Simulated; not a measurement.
# Monte Carlo simulation of the spins in Pd/1 ML Mn on Pd(001), 2 substrate layers

Pd/1 ML Mn on Pd(001), 2 substrate layers as a slab 5 Å thick, a = 5.506 Å and b = 3.893 Å in the plane at 45.0°. Classical Heisenberg spins (768 of them), simulated by Monte Carlo with exchange couplings computed with LDA.

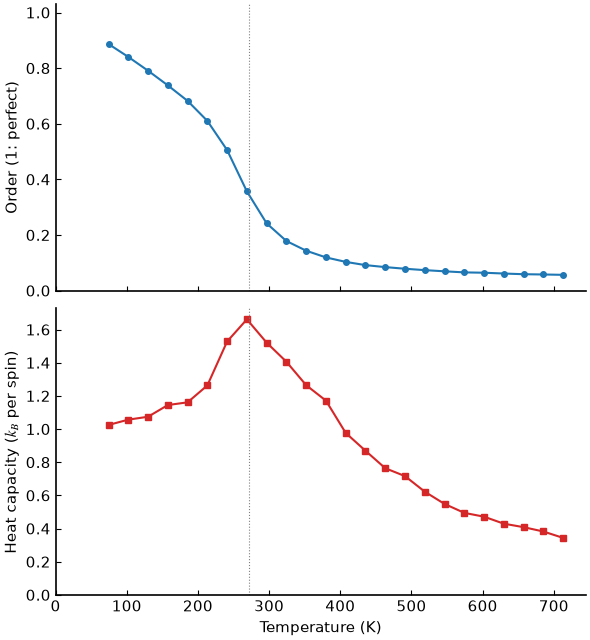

The heat capacity peaks near 272 K, where the antiferromagnetic order breaks down; the grid of temperatures makes this uncertain by some 28 K. Mean-field theory with the same couplings puts the transition at 638 K, about 130 % higher, because it leaves out the fluctuations of neighbouring spins. Couplings and temperature belong to the order that was computed; the real material may order differently. Above the peak a little order remains because the simulated piece of crystal is finite, and the scatter of the points is statistical. Towards low temperature the heat capacity tends to one k_B per spin, not to zero: the spins are classical vectors. An easy axis is included, which keeps the order of thin layers alive above zero temperature.

This is a model film: the layers stand at the distances of touching spheres on the lattice of the substrate and weren't relaxed.

The run (SCF, exchange couplings and bands, from a saved state, LDA, spin-polarised, MnPd3, 8 atoms, k-mesh 6×12×1, cutoff 420 eV) took 8.3 min on 4 threads of Arm Neoverse V2, shared host. The earlier runs whose files it reads are not counted.
